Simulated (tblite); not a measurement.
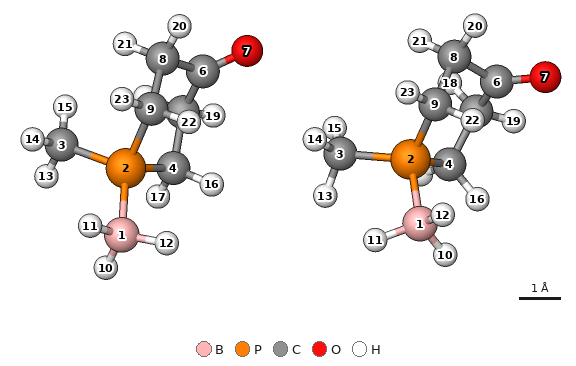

Two geometries of C$_{6}$H$_{14}$BOP, drawn at one scale. One is the start of a relaxation, the other its converged end. The picture is a ball-and-stick view, seen from a free direction.

These are results of tblite, GFN2-xTB geometry optimisation, gas phase, not measurements. 

Which of the two is the end point?

The left one is the relaxed one. After 122 geometry steps the energy has fallen by 0.920 eV. The atom that moves furthest after the best rigid fit is an H atom (1.31 Å). Largest moves by element: H 1.31 Å, O 0.86 Å, C 0.39 Å, B 0.38 Å, P 0.26 Å. Some distances before and after: C–H 1.139 → 1.089 Å, C–P 1.792 → 1.837 Å, C–H 1.123 → 1.094 Å, C–C 1.507 → 1.532 Å. Among the angles between lasting bonds that change: C–P–C 111.0° → 99.8°, C–P–C 114.2° → 103.9°, B–P–C 105.8° → 115.8°. Among other motions, torsion angles change about B–P by about 55°, C–P by about 35°, C–C by about 25°.

Run time: the GFN2-xTB geometry optimisation behind this (23 atoms in its input) took 1.1 s of wall time on one thread of Arm Neoverse V1, with a peak memory of 0.18 GiB. The host was shared with other jobs, which can slow a run.
